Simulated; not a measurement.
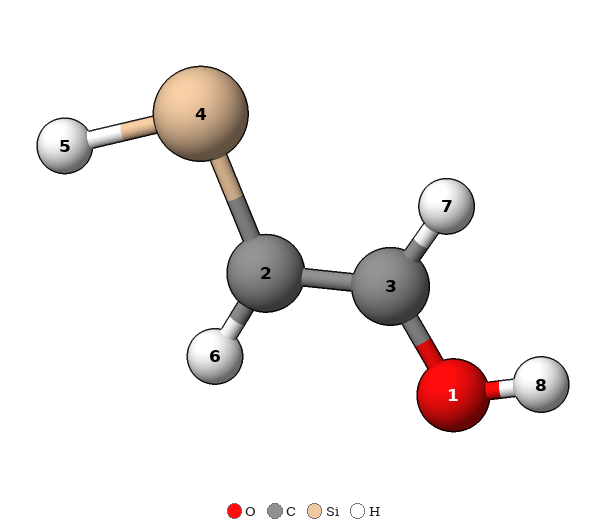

Computed geometry: PBE0-D4/def2-TZVP optimisation. No frequency run is at hand to confirm it as a minimum.

Question: What is the geometry at O1?

Answer: O1 has 2 neighbours (C3 at 1.34, H8 at 0.96 Å); the arrangement is bent.

Question: Describe the coordination of atom 2.

Answer: C2 has 3 neighbours (C3 at 1.35, Si4 at 1.84, H6 at 1.09 Å); the arrangement is trigonal planar.

Question: Describe the coordination of atom 3.

Answer: C3 has 3 neighbours (O1 at 1.34, C2 at 1.35, H7 at 1.09 Å); the arrangement is trigonal planar.

Question: What is the geometry at Si4?

Answer: Si4 has 2 neighbours (C2 at 1.84, H5 at 1.53 Å); the arrangement is bent.

Question: What is the dihedral angle Si4–C2–C3–O1?

Answer: 180° in size, that is anti.

Time and hardware: the PBE0-D4/def2-TZVP run behind this (8 atoms in its input) took 25 s of wall time on 2 threads of Arm Neoverse V1. The host was shared, and the program was a development build.
